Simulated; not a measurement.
## TaH3Cl4O2: nudged elastic band (part 2 of 2)

The same run, continued: TaH3Cl4O2; RHF/def2-SVP. The run did not end well. It belongs to a series of runs on one base structure; here: band between the two ends.

Geometry of the input (Å):
```
Ta -0.0284  -0.0293  0.3357
Cl 2.2251  0.7136  0.4859
Cl -0.1900  0.0937  2.7005
Cl 0.3420  -0.5336  -1.9640
O  -0.8823  1.5424  0.0248
H  -1.3249  2.3579  -0.1443
Cl -1.8628  -1.5405  0.3209
O  1.0510  -2.0105  0.7079
H  0.6312  -2.8585  0.6232
H  1.9973  -2.0942  0.7119
```

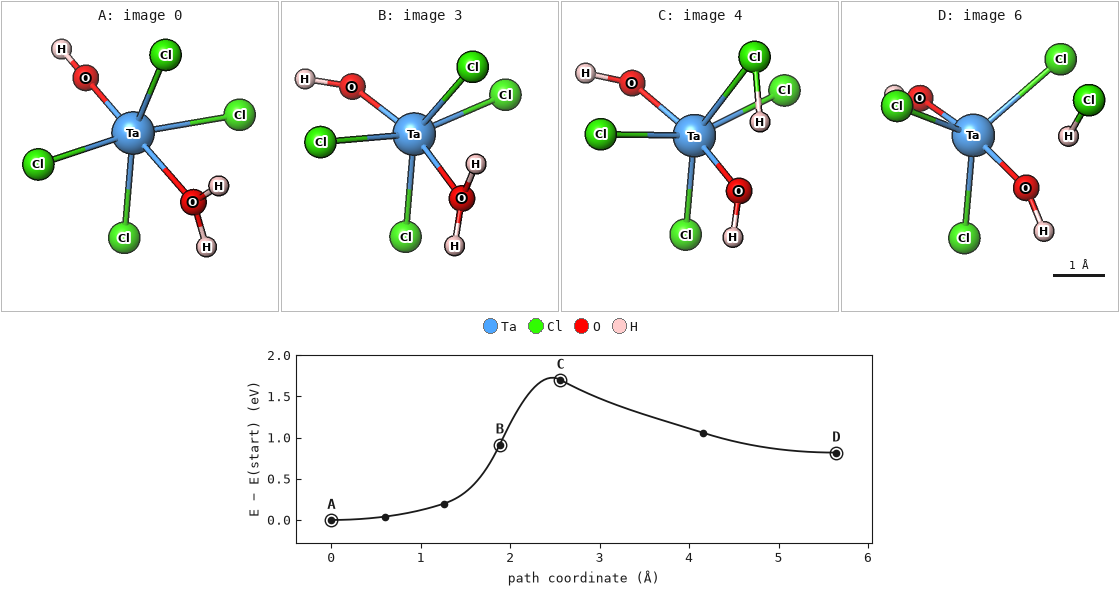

Figure 1. Images of the last band (counted from 0; ball-and-stick, seen at a tilt) above the energy along the path; the line is a cubic interpolation that uses the forces. The highest image is number 4, 1.701 eV above the start and 0.883 eV above the end (the climbing image); the end lies 0.818 eV above the start. The path is 5.64 Å long. The band had not converged after 60 iterations.

```
Unfinished report: {"positions_ang":[[-0.12922301395701744,-0.3188765452481184,0.08373213460234802],[2.594360818771132,0.008816191431939653,0.3811143300669949],[-0.12360586741361897,0.33289264684839975,2.4278148474978933],[0.5005349906133449,-0.22796854967188976,-2.17964945233327],[-0.9490089185879986,1.3618165976231722,-0.054766968570197555],[-1.3066164209119346,1.972947447130334,0.57417242856949],[-1.974049607554766,-1.6433642964474608,-0.23394591783823523],[0.7518077391810174,-1.9548095330732191,0.7704897186315748],[0.3640976544747398,-2.702850615609893,1.2031429649105345],[2.2298026353851075,-1.1875033429832635,0.8301959044628674]],"unchecked":["starts","cluster_reference","orbital_swaps","neighbouring_geometries","increment"],"mean_field":{"relativity":"none","state":{"energy":{"ev":-55658.56098109472,"hartree":-2045.4143893275898},"converged":true,"gradient_ev":0.000020991340283607332,"stability":{"kind":"minimum","curvature_ev":29.571759788529622},"curvature_floor_ev":0.00030000000000000003,"spin_squared":8.526512829121202e-14},"others":[],"fillings":{"estimated":0,"unestimated":0,"tried":0,"untried":0,"excluded_magnetic_sites":0},"n_dropped_functions":0,"n_trapped_functions":0,"passes":{"evaluations":3,"products":28},"factors":{"origin":"Cholesky decomposition","count":1489,"bound_ev":0.0009974497995940475},"gradient_stop_ev":0.00009,"reference_kind":"stationary","symmetry":{"irreps":["A"],"axes":[[0.9995349206793952,0.005350161705185504,0.030021960498329763],[-0.005536726261150323,0.9999658551917169,0.006134583360499144],[-0.02998811439127166,-0.006297953669739971,0.9995304141319711]],"occupied":[{"A":50},{"A":50}]},"held":{"pivots":1485,"left_out":0,"joined":4},"density_repulsion":{"missed_ev":0.00002143590570726266,"excess_ev":2.998021730896677e-8,"most_excess_ev":0.00027,"are_drawn_again":false,"n_first_factors":1489,"energy_change_ev":0.0,"n_dropped_ends":0}},"factors":{"origin":"Cholesky decomposition","count":1489,"bound_ev":0.0009974497995940475},"n_frozen":0,"n_occupied":[50,50],"n_virtual":[97,97],"reference":{"ev":-55658.56098109472,"hartree":-2045.4143893275898},"total":{"ev":-55658.56098109472,"hartree":-2045.4143893275898},"forces_ev_per_angstrom":[[-0.33847218123114464,-0.18257116077913735,0.012947895653496222],[0.4377739000839072,-0.07226109528946094,0.24397215332246897],[-0.007743369203080839,-0.15847894751945518,-0.06718237288478604],[0.11583932938174148,-0.126638792459537,0.19364235973599586],[-0.044556265089584234,-0.036677833266882995,0.035667408642731165],[0.00757747882315088,0.06417826823459635,-0.12853806871388368],[-0.5033005487439626,0.08858421292735907,0.0616029899584525],[-0.2232661085397536,-0.003041121073913037,-0.24724499065996694],[0.10219495943159462,0.01752777494951824,0.005219353456554071],[0.4539528050872812,0.4093786942814747,-0.11008672850669998]],"charge_distribution":{"dipole_moment_e_ang":[0.16428803428369962,-0.14317071026117875,0.2520402466054723],"mulliken_charges_e":[1.628562159153601,-0.16488110061462535,-0.4232432594129456,-0.34808214442957564,-0.5360673426289448,0.2574322891565175,-0.29734826719420937,-0.684410961896095,0.2608017100742629,0.30723691779210405],"lowdin_charges_e":[-1.2980943454112186,0.3811226733519142,0.14794080773681983,0.25315514043368736,0.12040872095404076,0.0010932152327327582,0.33490424044843436,-0.0018184460881691678,0.0015035781346208754,0.059784415207253305]},"n_threads":4,"memory_gib":4.261363637633622,"seconds":{"hamiltonian":0.792995185,"orbitals":0.0,"second_order":0.0,"solver_start":0.0,"cycles":0.0,"cycle":0.0,"perturbative":0.0,"full_ci_increment":0.0,"forces":0.0}}
this run last wrote the band of iteration 60 to [file]
Error: NEB band did not converge after 60 iterations: max|band force component| = 5.05e-1 eV/Å (threshold 5.0e-2); raise `neb.max_iterations` in a new run, which can start from the last band evaluated (`neb.initial_path`, with `crystal.atoms` and `neb.final_atoms` set to its first and last images), add images, or start from endpoints closer to local minima. Where this run's directory can be resumed (`checkpoint.write`), a resume goes on for up to `neb.max_iterations` more; to start a new run from the last band, take its images' positions from the `neb_iteration` event of iteration 60 (`data.images[].positions_ang`), in the event stream of the run that computed that iteration (not this run's, if it was resumed behind it). With `checkpoint.write`, `steps/00-neb/state/checkpoint.json` in the run directory holds the last saved band, under `neb.evaluated.images[].positions_ang` (a band under a hybrid functional on support functions is neither saved nor resumed: `neb.initial_path` says where its path is): check the last entry of `neb.iterations` there, which is earlier than 60 if that iteration was not saved or its write failed. If the band's step has no `state` directory and holds `state.next`, a write was cut short, and the file is under `state.next` instead (behind a loss of power it can be under `state.prev`)
this run wrote the band of iteration 60 to [file] as well, whether or not its events were kept: a new run's `neb.initial_path` can list its `images[].positions_ang`
a run's events are kept only if it was started with --events-out <file>, and are in that file
```

The last band as extended XYZ (Å, eV, eV/Å):
```
10
Properties=species:S:1:pos:R:3:forces:R:3 image=0 energy=-55660.26202
Ta   -0.0284   -0.0293    0.3357   -0.0049   0.0114   0.0085
Cl    2.2251    0.7136    0.4859    0.0023  -0.0009   0.0002
Cl   -0.1900    0.0937    2.7005   -0.0001  -0.0033   0.0017
Cl    0.3420   -0.5336   -1.9640    0.0003   0.0021  -0.0043
O    -0.8823    1.5424    0.0248    0.0001   0.0002  -0.0054
H    -1.3249    2.3579   -0.1443    0.0008  -0.0011  -0.0012
Cl   -1.8628   -1.5405    0.3209    0.0009  -0.0042   0.0003
O     1.0510   -2.0105    0.7079    0.0063  -0.0145  -0.0030
H     0.6312   -2.8585    0.6232   -0.0029   0.0074   0.0058
H     1.9973   -2.0942    0.7119   -0.0027   0.0029  -0.0026
10
Properties=species:S:1:pos:R:3:forces:R:3 image=1 energy=-55660.22050
Ta    0.0095   -0.0388    0.2039   -0.1672   0.2922  -0.0479
Cl    2.2992    0.5900    0.3607   -0.0596   0.1151   0.0408
Cl   -0.2025    0.1832    2.5735    0.0168  -0.0618  -0.0051
Cl    0.3433   -0.4381   -2.1065    0.0247  -0.0700   0.0291
O    -0.8723    1.5489   -0.0475   -0.0558   0.0035   0.1330
H    -1.4139    2.2863    0.2104    0.2341  -0.2548  -0.1277
Cl   -1.7902   -1.5906    0.1732   -0.0455   0.0656   0.0480
O     1.0373   -2.0039    0.7013    0.0279  -0.0285  -0.1098
H     0.5837   -2.8276    0.8338    0.0131  -0.0160   0.0192
H     1.9639   -2.0683    0.8995    0.0115  -0.0452   0.0204
10
Properties=species:S:1:pos:R:3:forces:R:3 image=2 energy=-55660.06438
Ta    0.0361   -0.0600    0.0873    0.0092   0.0389  -0.0083
Cl    2.3848    0.4038    0.2386   -0.1441   0.3130   0.0518
Cl   -0.1611    0.3111    2.4578   -0.0157  -0.1475   0.0186
Cl    0.3619   -0.2452   -2.2352    0.0035  -0.1402  -0.0048
O    -0.9191    1.5047   -0.0917    0.0613   0.0590  -0.0270
H    -1.4369    2.0668    0.4682    0.0318   0.0794  -0.0702
Cl   -1.7318   -1.6303   -0.0120   -0.0511   0.0919   0.1167
O     0.9945   -1.9889    0.7637    0.0839  -0.1212  -0.1807
H     0.5336   -2.7638    1.0624    0.0199  -0.0060   0.0318
H     1.8962   -1.9572    1.0632    0.0012  -0.1672   0.0722
10
Properties=species:S:1:pos:R:3:forces:R:3 image=3 energy=-55659.34659
Ta   -0.0282   -0.1663    0.0675    0.3410   0.5683  -0.1320
Cl    2.5237    0.1358    0.3022   -0.5242   0.7571  -0.1779
Cl   -0.0869    0.3712    2.4205   -0.0743  -0.2109   0.0018
Cl    0.4780   -0.1909   -2.2047   -0.0353  -0.1071  -0.1297
O    -1.0099    1.3854   -0.0788    0.0422   0.2338  -0.0991
H    -1.4426    1.9627    0.5335   -0.0615   0.1329  -0.0608
Cl   -1.8404   -1.6532   -0.1445    0.2979   0.1346   0.2498
O     0.9419   -1.9320    0.7810    0.8098  -0.0100  -0.1416
H     0.5357   -2.6855    1.2049    0.7499   0.1330   0.1587
H     1.8867   -1.5860    0.9206   -1.5455  -1.6317   0.3308
10
Properties=species:S:1:pos:R:3:forces:R:3 image=4 energy=-55658.56098
Ta   -0.1292   -0.3189    0.0837   -0.3385  -0.1826   0.0129
Cl    2.5944    0.0088    0.3811    0.4378  -0.0723   0.2440
Cl   -0.1236    0.3329    2.4278   -0.0077  -0.1585  -0.0672
Cl    0.5005   -0.2280   -2.1796    0.1158  -0.1266   0.1936
O    -0.9490    1.3618   -0.0548   -0.0446  -0.0367   0.0357
H    -1.3066    1.9729    0.5742    0.0076   0.0642  -0.1285
Cl   -1.9741   -1.6434   -0.2339   -0.5033   0.0886   0.0616
O     0.7518   -1.9548    0.7705   -0.2233  -0.0030  -0.2472
H     0.3641   -2.7029    1.2031    0.1022   0.0175   0.0052
H     2.2298   -1.1875    0.8302    0.4540   0.4094  -0.1101
10
Properties=species:S:1:pos:R:3:forces:R:3 image=5 energy=-55659.20262
Ta   -0.3285   -0.2265    0.1649   -0.2776   0.1155  -0.0086
Cl    3.4263   -0.5900    0.5748    0.2809   0.0234   0.0776
Cl    0.2123    0.6137    2.3017    0.1302  -0.0087  -0.0858
Cl    0.7123    0.0506   -1.8828    0.1208  -0.0029   0.1513
O    -1.3664    1.3165   -0.0332   -0.1731  -0.0194   0.1190
H    -1.9420    2.0041    0.2680    0.0830  -0.1143  -0.1442
Cl   -2.2022   -1.5802   -0.0660   -0.2385   0.0658  -0.0010
O     0.5866   -1.8330    0.6686   -0.1699  -0.0074  -0.1118
H     0.3792   -2.7075    0.9576    0.0793  -0.0735   0.0414
H     2.4805   -1.4066    0.8486    0.1649   0.0215  -0.0379
10
Properties=species:S:1:pos:R:3:forces:R:3 image=6 energy=-55659.44385
Ta   -0.4349   -0.0672    0.2708   -0.0279   0.0206  -0.0084
Cl    3.9820   -1.3326    0.8889   -0.0041  -0.0016  -0.0001
Cl    0.3657    0.8717    2.2299    0.0001  -0.0004   0.0012
Cl    0.7881    0.4162   -1.6350    0.0004  -0.0005  -0.0009
O    -1.6415    1.3238   -0.0262   -0.0001  -0.0064   0.0016
H    -2.4576    1.7729   -0.1701    0.0100  -0.0056   0.0021
Cl   -2.3343   -1.4813    0.2317    0.0042   0.0045   0.0003
O     0.5208   -1.6835    0.5644    0.0177  -0.0041   0.0035
H     0.4379   -2.6186    0.6657   -0.0091  -0.0092   0.0000
H     2.7319   -1.5603    0.7821    0.0090   0.0027   0.0008
```

Outcome:

| quantity | value |
| --- | --- |
| outcome | not converged |
| highest image above the start (band not converged) | 1.701 eV |
| highest image above the end | 0.883 eV |
| hardware | 4 threads of AMD EPYC (Zen 5), 32 GiB of memory available, shared host |
| wall time | 4.4 min (CPU time 16 min) |
| peak memory | 0.51 GiB |

Diagnosis:

The run did not converge: “NEB band did not converge after 60 iterations: max|band force component| = 5.05e-1 eV/Å (threshold 5.0e-2); raise `neb.max_iterations` in a new run, which can start from the last band evaluated (`neb.initial_path`, with `crystal.atoms` and `neb.final_atoms` set to its first and last images), add images, or start from endpoints closer to local minima …” Its last values aren't those of a finished run.
